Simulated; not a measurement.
## Zr2C(OH)2 MXene monolayer: dipole of the cell against applied field, fitted and tested on a withheld row

System: Zr2C(OH)2 MXene monolayer, 2 H, 2 O, 2 Zr and 1 C in the cell. Cell as run: a = 3.292, b = 3.292, c = 25.152 Å, angles 90.0, 90.0, 120.0°, 7 atoms. From the study “Zr2C(OH)2 MXene monolayer in a perpendicular field”.

Method: plane-wave DFT, PBE-D3(BJ), built-in PAW (set soft_1); response to a field along the normal, atoms held; PAW set soft_1. The program's warnings: vacuum below Fermi, vacuum density over bound and xc potential rough in thin density. There is no gap over 0.03 eV, with or without the field. The main runs have no spin polarisation; a magnetic state could lie lower and would change these results. The field series itself is without spin-orbit coupling.

The table, with one value held back:

```
applied field (V/Å)  dipole of the cell (e·Å)
              -0.05                   -0.0354
                  0                    0.0000
               0.05                         ?
                0.1                    0.0708
                0.2                    0.1418
                0.3                    0.2134
```

**Question.** Fit the rows given and predict the dipole of the cell at applied field = 0.05 V/Å.

**Law.** In a weak field the induced dipole is proportional to the field, so the points should lie on a straight line whose intercept is the permanent dipole. In symbols, p = c0 + c1 F, with dipole of the cell in e·Å.

**Fit.** Least squares on 5 rows: the means are 0.11 for F and 0.07812 for the value; the sums about the means are Sxx = 0.082 and Sxy = 0.058264. So c1 = Sxy/Sxx = 0.710537 and c0 = 0.07812 − c1 × 0.11 = -3.9024e-5.

```
applied field (V/Å)  computed       fit  computed − fit
              -0.05   -0.0354  -0.03557         0.00017
                  0    0.0000  -0.00004         0.00004
                0.1    0.0708   0.07101        -0.00021
                0.2    0.1418   0.14207        -0.00027
                0.3    0.2134   0.21312         0.00028
```

The slope, 0.711 e Å²/V, is the response of the cell; times 14.40 eV Å it is a polarisability volume α of 10.2 Å³. Over the cell's area of 9.383 Å², 4πα/A = 13.7 Å, which in a slab model is d (1 − 1/ε).

**Prediction.** At applied field = 0.05 V/Å the law predicts 0.03549 e·Å. The computed value is 0.0354 e·Å, 0.00009 below the prediction. The row lies between fitted rows, so this is an interpolation. The miss is smaller than the rms residual of the fit, 0.00021.

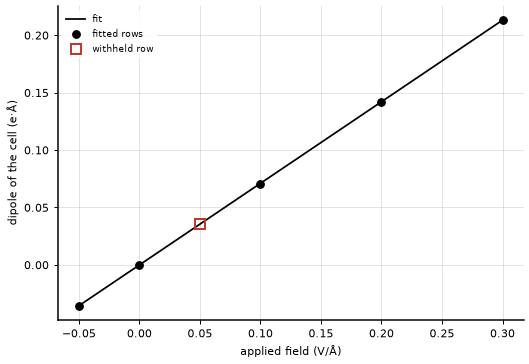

The rows, the fitted law and the withheld row.

Wall times in the study that this comes from, which may hold more runs than are used here (PBE-D3(BJ), Zr2H2CO2, 7 atoms, k-mesh 18×18×1, cutoff 420 eV), all on 4 threads of Arm Neoverse V2, shared host:

| run | runs | wall time |
| --- | --- | --- |
| SCF, bands and DOS | 2 | 37 to 38 s each |
| SCF and bands | 4 | 17 to 20 s each |

[Logs are printed without paths, hosts, clocks, repeated set-up lines and the standing remarks that a program may print on its own settings, such as how far it seeks lower states.]

[Hosts, paths, dates, database ids (printed as entryN), source tags and the programs' standing remarks are cut or masked in the printed files.]

[Maps of the electrostatic potential energy from the program leave out the sawtooth potential of an applied field or a dipole correction, so their vacuum need not be flat; planar profiles and work functions include it.]
